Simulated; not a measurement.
# Thickness series of a ZrC/MoSe2/Sc junction, part 3 of 5

Wanted: T(E), the conductance and its decay constant for ZrC/MoSe2/Sc. The lower electrode is ZrC rock salt(111), the upper one Sc hcp(0001); the barrier is MoSe2 3R layers (two layers in the relaxed core). In the first transport cell, after relaxation, the nearest pair of electrode and barrier is Zr–Se at 2.77 Å, along the normal, at the lower face and Sc–Se at 2.73 Å, along the normal, at the upper one. All share a net of side 3.3 Å, which strains the lower electrode by -0.9 %, the upper one by -0.6 % and the barrier by +0.0 %, against typed lattice constants near PBE's. The first steps treat the bulk electrodes alone.

PBE+D3(BJ) DFT, plane waves, PAW files (the session's first sound run).

So far: The structure; Layer spacing of the electrode, 6 atoms, electrode ZrC rock salt(111); The strained electrode, 2 atoms, electrode Sc hcp(0001); Relaxation.

## Step 4: Relaxation (continued)

Relaxation path:

```
step  energy less that of the first step (eV)  largest force component (eV/Å)
   1                                   0.0000                          1.6495
   2                                  -0.4649                          1.5054
   3                                  -0.8581                          0.6293
   4                                  -0.8875                          0.8348
   5                                  -0.9506                          0.2218
   6                                  -0.9594                          0.1088
   7                                  -0.9623                          0.0180
```

Forces are held to the 6 operations that the run works with; a distortion that breaks them can't arise in this run.

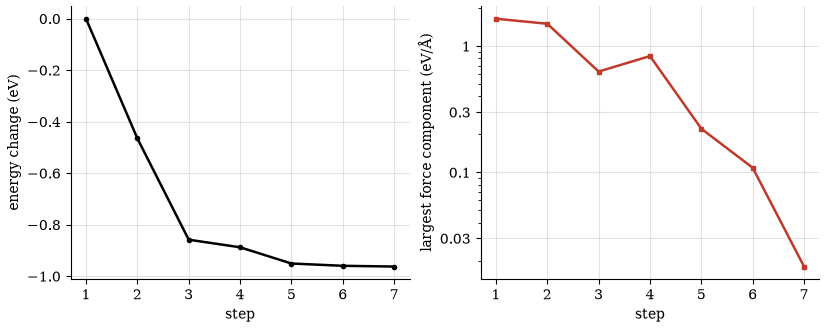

Energy and largest force along the relaxation.

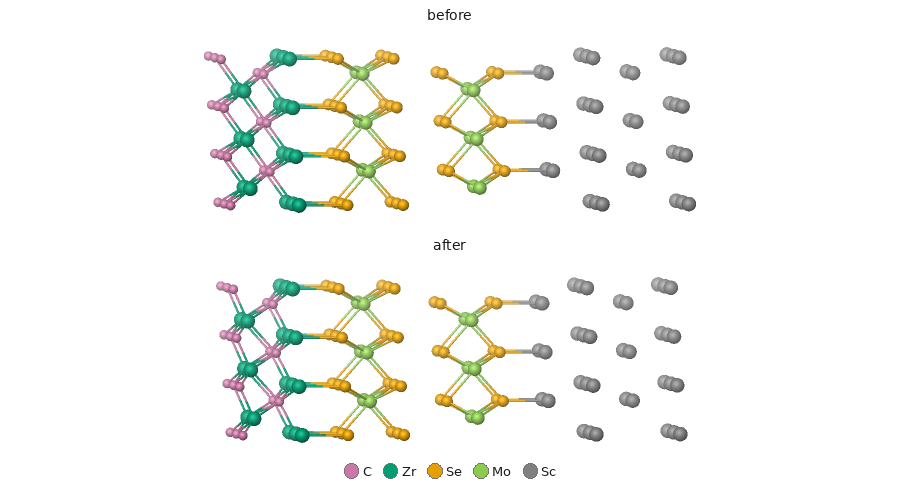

Before and after, at one scale. Bonds to atoms that aren't drawn are left out.

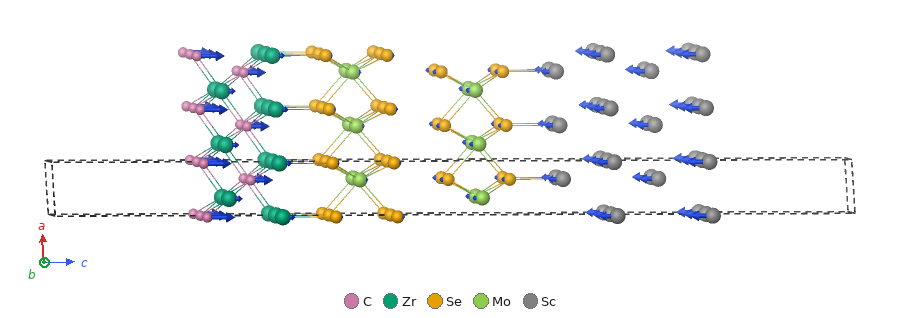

Displacements in the relaxation, exaggerated; the longest in the cell stands for 0.74 Å. Bonds to atoms that aren't drawn are left out. 3×2×1 cells are drawn. Some periodic images of atoms are drawn too.

The atoms that moved most (Å):

```
atom     dx     dy      dz  length
  C1  0.000  0.000   0.735   0.735
  C3  0.000  0.000   0.566   0.566
Sc14  0.000  0.000  -0.515   0.515
Sc13  0.000  0.000  -0.402   0.402
Sc12  0.000  0.000  -0.365   0.365
Sc11  0.000  0.000  -0.270   0.270
 Zr2  0.000  0.000   0.219   0.219
 Zr4  0.000  0.000   0.186   0.186
```

This step gave:

| Property | Result |
| --- | --- |
| free energy | -49208.6908 eV |
| Fermi energy | 6.406 eV |

The largest force component on a free atom ends at 0.018 eV/Å. At one or more of this run's solves the program warned of density in the dipole ramp over its bound, where dipole, forces and levels can be off.

## Step 5: Transmission over a wide range of energy

This step: PBE DFT, plane waves, PAW files; ballistic transmission by layer matching between semi-infinite leads.

System of this step: ZrC/MoSe2/Sc. The cell holds 32 atoms: 8 Zr, 7 C, 4 Se, 2 Mo and 11 Sc. Its edges and angles: a = 3.300 Å, b = 3.300 Å, c = 72.982 Å, α = 90.0°, β = 90.0°, γ = 120.0°. Regions: left electrode, 15 atoms (8 Zr and 7 C); barrier, 6 atoms (4 Se and 2 Mo); right electrode, 11 atoms (11 Sc). Vacuum lies along c.

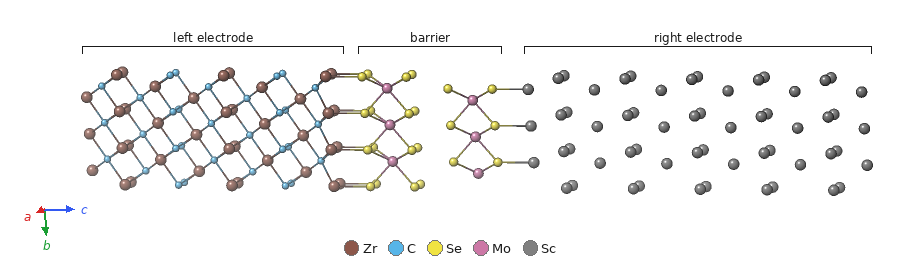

The cell of this step (zirconium brown, carbon blue, selenium yellow, molybdenum pink, scandium grey). Bonds to atoms that aren't drawn are left out. 1×3×1 cells are drawn. Some periodic images of atoms are drawn too.

The relaxed core is set between ideal electrode layers (this cell holds 6 atomic planes between the electrodes; where that differs from the relaxed slab, whole periods were copied in or cut out without a new relaxation), which the solver continues as semi-infinite leads. A wide energy window on a coarse mesh (12×12) shows where the Fermi level lies against the barrier's bands; the projected density of states shows how far the metals' states reach in.

File input.yaml:

```yaml
crystal:
  lattice:
    - [3.3, 0.0, 0.0]
    - [-1.65, 2.8578838325, 0.0]
    - [0.0, 0.0, 72.9815647372]
  atoms:
    - { symbol: Zr, position: [0.33333333, 0.66666667, 0.095914633] }
    - { symbol: C, position: [0.66666667, 0.33333333, 0.1144151939] }
    - { symbol: Zr, position: [0.0, 0.0, 0.1329157548] }
    - { symbol: C, position: [0.33333333, 0.66666667, 0.1514163156] }
    - { symbol: Zr, position: [0.66666667, 0.33333333, 0.1699168765] }
    - { symbol: C, position: [0.0, 0.0, 0.1884174374] }
    - { symbol: Zr, position: [0.33333333, 0.66666667, 0.2069179982] }
    - { symbol: C, position: [0.66666667, 0.33333333, 0.2254185591] }
    - { symbol: Zr, position: [0.0, 0.0, 0.2439191199] }
    - { symbol: C, position: [0.33333333, 0.66666667, 0.2624196808] }
    - { symbol: Zr, position: [0.66666667, 0.33333333, 0.2809202417] }
    - { symbol: C, position: [0.0, 0.0, 0.2994208025] }
    - { symbol: Zr, position: [0.33333333, 0.66666667, 0.3179213634] }
    - { symbol: C, position: [0.66666667, 0.33333333, 0.3364219243] }
    - { symbol: Zr, position: [0.0, 0.0, 0.3499657621] }
    - { symbol: Se, position: [0.0, 0.0, 0.3878573302] }
    - { symbol: Mo, position: [0.66666667, 0.33333333, 0.4109620622] }
    - { symbol: Se, position: [0.0, 0.0, 0.4338055306] }
    - { symbol: Se, position: [0.66666667, 0.33333333, 0.4741808907] }
    - { symbol: Mo, position: [0.33333333, 0.66666667, 0.4969515714] }
    - { symbol: Se, position: [0.66666667, 0.33333333, 0.5201819961] }
    - { symbol: Sc, position: [0.66666667, 0.33333333, 0.557557807] }
    - { symbol: Sc, position: [0.0, 0.0, 0.5917668062] }
    - { symbol: Sc, position: [0.66666667, 0.33333333, 0.6264688685] }
    - { symbol: Sc, position: [0.0, 0.0, 0.6611709308] }
    - { symbol: Sc, position: [0.66666667, 0.33333333, 0.6958729931] }
    - { symbol: Sc, position: [0.0, 0.0, 0.7305750554] }
    - { symbol: Sc, position: [0.66666667, 0.33333333, 0.7652771177] }
    - { symbol: Sc, position: [0.0, 0.0, 0.79997918] }
    - { symbol: Sc, position: [0.66666667, 0.33333333, 0.8346812424] }
    - { symbol: Sc, position: [0.0, 0.0, 0.8693833047] }
    - { symbol: Sc, position: [0.66666667, 0.33333333, 0.904085367] }
kpoints:
  mp_grid: { grid: [12, 12, 1] }
scf:
  occupations: { method: fermi_dirac, width: 0.1 }
  max_iter: 150
hamiltonian:
  xc: pbe
output:
  transmission:
    kmesh: [12, 12]
    e_range: [-4, 2]
    de: 0.1
    leads: [[6, 8], [26, 28]]
  dos: { projected: true, e_range: [-6, 5], de: 0.05 }
  write_potential: true
  write_density: true
  volumetric_format: npy
  elf: true
```

Launch:

```sh
> dft run input.yaml --threads 4 --pin off --max-ram 10240MiB --backend cpu --events-out ev --progress --plain --runs-dir out
```

Numbers of over 12 decimals in the logs are rounded to 6 here.

What it wrote:

```text
[...]
Crystal: 32 atoms, lattice volume = 688.290 Å³
Basis set: ecut = 420 eV, 13659 PW (Γ)
Bands: 203, of which v1, the nominal top of the filled ones, is band 169 counted from 1 (168 counted from 0)
Symmetry: 6 space group operations
[...]
k-points: 19 of 144 (time reversal used)
[...]
SCF iter   1: F=—  HF=-90524.446082 eV  |F-HF|=—  |Δ(HF+E_count)|=         —  Δρ=1.72e-2  dr2=7.20e2  ethr=1.77e-3  ⟨swp⟩=8.5  Hψ=15585  notcnv=0
[...]
SCF iter  12: F=-90523.302896 eV  HF=-90523.302896 eV  |F-HF|=4.23e-8  |Δ(HF+E_count)|=   1.15e-8  Δρ=8.60e-7  dr2=4.86e-8  ethr=2.97e-11  ⟨swp⟩=7.9  Hψ=9489  notcnv=0
SCF 1 converged in 12 iterations: F = -90523.302896 eV  dr2 = 4.86e-8
[...]
transmission: 126 of 1235 steps passed
transmission: 248 of 1235 steps passed
[...]
transmission: 1235 of 1235 steps passed
WARN: The output density's exchange-correlation potential varies sharply where the density is thin. Do not read a vacuum level from v_tot or v_xc, or from such a field of the output density. On a cell that repeats whose density bears no net charge and no dipole along the vacuum's axis use v_es (v_loc + v_h of the components); under efield.dipole_correction with no amplitude use v_es + v_field, which holds any externa [...]
SCF converged after 12 iterations
Free energy (F): -90523.302896 eV
[...]
Internal energy: -90522.287211 eV  (E = F + TS)
E sigma→0 (E₀):  -90522.795053 eV
Entropy (-TS):   -1.015685 eV (-31.740 meV/atom)
Fermi energy:    9.888783 eV
[...]
--- Band table (eV; the first three rows and the last of 19) ---
  k-point 0: bands = [... 165 lower, 10.6530, 10.6989, 10.7208, 10.7208, 10.8533, 10.8725, 11.0976, 11.1126, ... 30 higher]
  k-point 1: bands = [... 165 lower, 10.4546, 10.5002, 10.5663, 10.6085, 10.7314, 10.7771, 10.8826, 10.8887, ... 30 higher]
  k-point 2: bands = [... 165 lower, 10.1045, 10.1263, 10.1603, 10.2360, 10.3302, 10.3808, 10.5783, 10.7710, ... 30 higher]
  k-point 18: bands = [... 165 lower, 9.4581, 9.4692, 9.5959, 9.6427, 9.6875, 9.8729, 9.8800, 9.9508, ... 30 higher]
--- Transmission ---
  basis      : 85 plane waves across, 65 finite elements along
  points     : 19, standing for a mesh of 12 x 12
  energies   : 61 from -4.000000 to 2.000000 eV about the Fermi level, 0.100000 eV apart; the leads are filled to 0.000000 eV, and channels, transmission and decay are at 0.000000 eV
  crystal 0  : Zr1C1, at the sites [6, 8], period 2.7004 Å, over 18.90 Å; its Hamiltonian steps by up to 6.5 meV
    offset         : up to 0.0000 Å between an atom of the period and one for which it stands
    channels       : 2.916667e-1 a spin
    conductance    : none, the energies end too early or step too widely for 300 K: set another output.transmission.e_range or a lower de, or, where they end at an eighth of basis.ecutwfc, a higher one
    slowest decay  : 0.0497 /Å at (0.1667, 0.0000)
  crystal 1  : Sc2, at the sites [26, 28], period 5.0652 Å, over 25.33 Å; its Hamiltonian steps by up to 6.0 meV
[...]
channels       : 1.500000e0 a spin
[...]
slowest decay  : 0.0922 /Å at (0.3333, 0.3333)
  junction   : crystal 0 to crystal 1, 17.66 to 50.22 Å
    transmission   : 1.077730e-2 a spin
[...]
```

It took 4 min on 4 threads of Arm Neoverse V2, shared host; peak memory 4.8 GiB.

Numbers from this step:

| Property | Result |
| --- | --- |
| free energy | -90523.3029 eV |
| Fermi energy | 9.889 eV |
| level to which the leads are filled | 0 eV from the Fermi level |
| transmission at the Fermi level (a spin, zone mean) | 0.01078 |
| channels of the lower lead | 0.2917 |
| channels of the upper lead | 1.5 |
| potential step in the lower lead | 6.5 meV |
| potential step in the upper lead | 6 meV |

One spin. Table of transmission, zone mean by energy, zero at the Fermi level:

```
energy (eV)  transmission, zone mean
      -4.00                   0.0491
      -3.60                   0.0869
      -3.30                   0.0104
      -2.90                   0.0118
      -2.60                  0.00766
      -2.20                   0.0313
      -1.90                   0.0366
      -1.50                   0.0709
      -1.20                  0.00107
      -0.80                   4.6e-6
      -0.50                   1.9e-6
      -0.10                  0.00556
       0.00                   0.0108
       0.20                  0.00497
       0.60                  0.00152
       0.80                   0.0779
       0.90                   0.0208
       1.30                    0.123
       1.40                    0.135
       1.60                   0.0745
       2.00                   0.0907
```

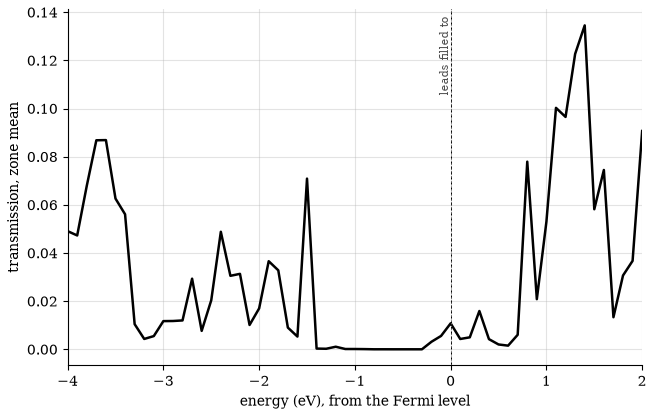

Transmission, zone mean, plotted against energy.

One spin. Table of open channels, zone mean by energy, zero at the Fermi level:

```
energy (eV)  lower lead  upper lead
     -4.000       0.944       0.215
     -3.500       0.986       0.257
     -3.000       0.903       0.424
     -2.500        1.75       0.590
     -2.000        2.04       0.632
     -1.500         1.5       0.812
     -1.000        1.08       0.833
     -0.500       0.583       0.660
      0.000       0.292         1.5
      0.500       0.542       0.444
      1.000       0.771       0.785
      1.500       0.958        1.03
      2.000        1.29       0.993
```

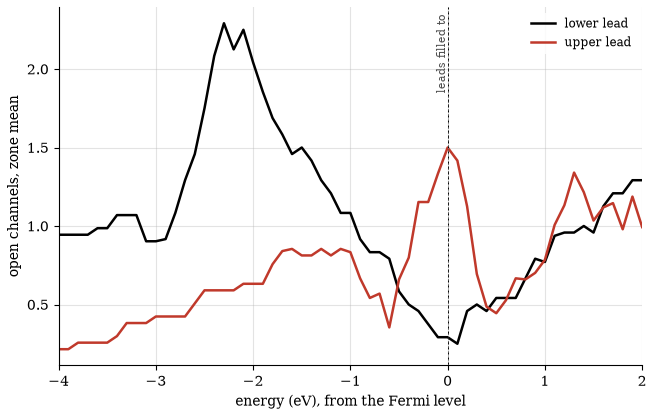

Open channels, zone mean, plotted against energy.

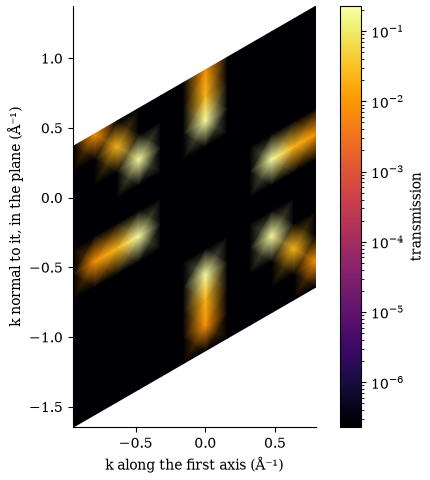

Transmission over k1 and k2. At 0.0000 eV from the Fermi level; zeros and values more than six decades under the largest are shown at that floor.

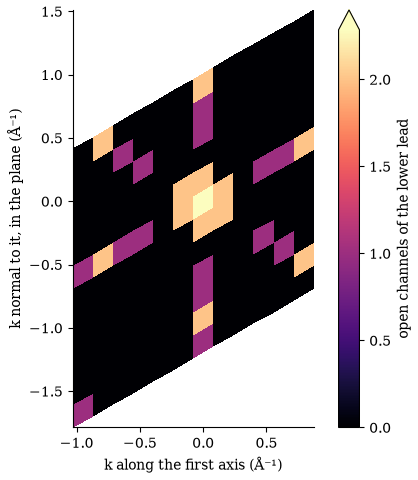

Open channels of the lower lead over k1 and k2. At 0.0000 eV from the Fermi level.

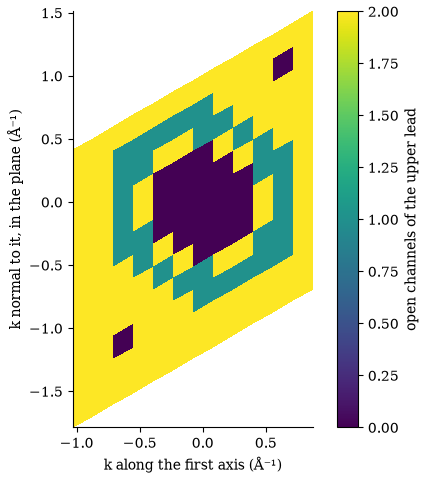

Open channels of the upper lead over k1 and k2. At 0.0000 eV from the Fermi level.

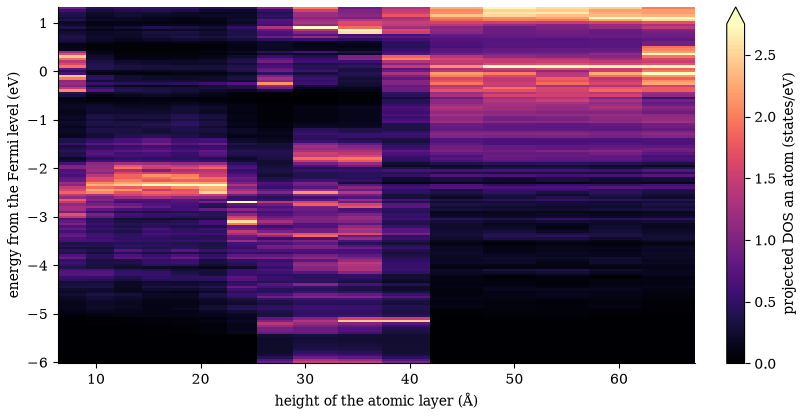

Projected DOS an atom over height of the atomic layer and energy from the Fermi level. Layers: Zr C Zr C Zr C Zr C Zr C Zr C Zr C Zr Se Mo Se Se Mo Se Sc Sc Sc Sc Sc Sc Sc Sc Sc Sc Sc; projections on atoms miss part of the total, and the computed bands can run out at the top of the range; a column is the mean of 2 neighbouring layers, the last of those left over.

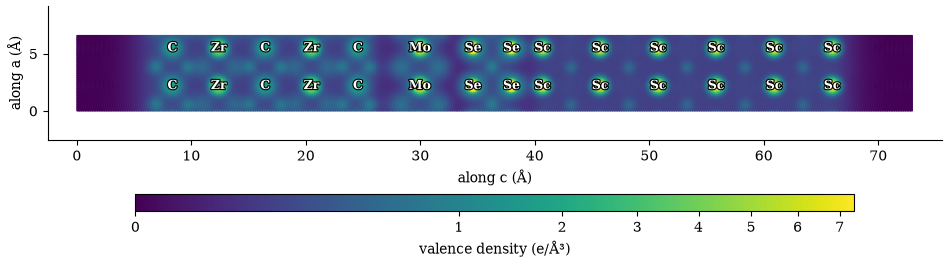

Valence density in the ca plane at fractional y = 0.333, with atoms of C and Zr and Mo and Se and Sc within 0.2 Å of it. It is the smooth field of the valence electrons, not physical close to the nuclei. The colour scale is stretched toward low values.

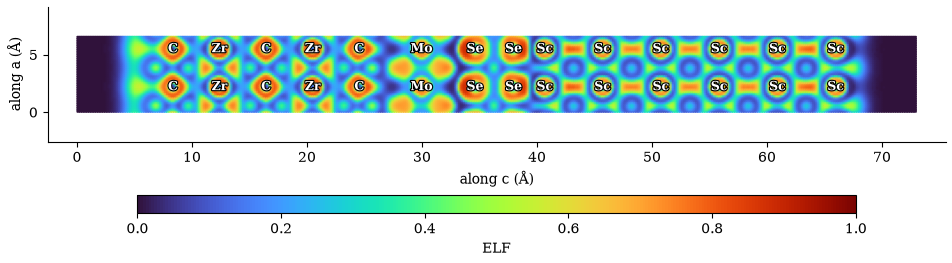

ELF in the ca plane at fractional y = 0.333, with atoms of C and Zr and Mo and Se and Sc within 0.2 Å of it. It is the smooth field of the valence electrons, not physical close to the nuclei.

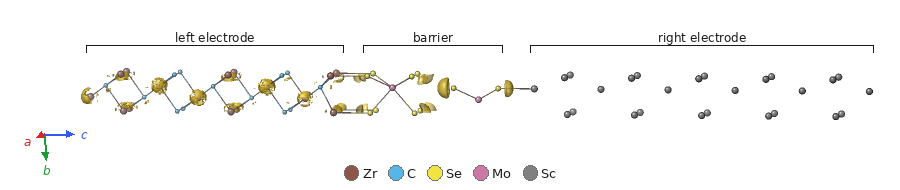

Surface of ELF = 0.81. Bonds to atoms that aren't drawn are left out.

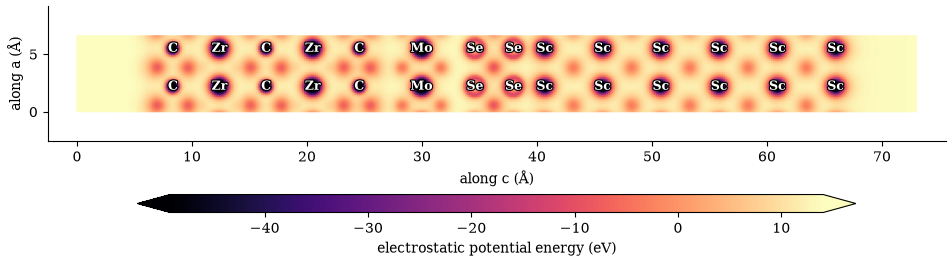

Electrostatic potential energy in the ca plane at fractional y = 0.333, with atoms of C and Zr and Mo and Se and Sc within 0.2 Å of it. With pseudopotentials it is smooth inside the atoms' cores, unlike the true potential.

At the Fermi level the transmission is 0.011, as a zone mean for one spin on this coarse mesh. At the Fermi level the layers of this cell's barrier hold from 0.084 to 1.0 states an eV and atom: none is empty there, through tails of the electrodes' states or through bands of its own. In the worse lead the potential repeats within 6.5 meV, which the program lets pass.

(Continued in part 4 of 5.)

[Logs are printed without paths, hosts, clocks, repeated set-up lines and the standing remarks that a program may print on its own settings, such as how far it seeks lower states.]

[Hosts, paths, dates, database ids (printed as entryN), source tags and the programs' standing remarks are cut or masked in the printed files.]
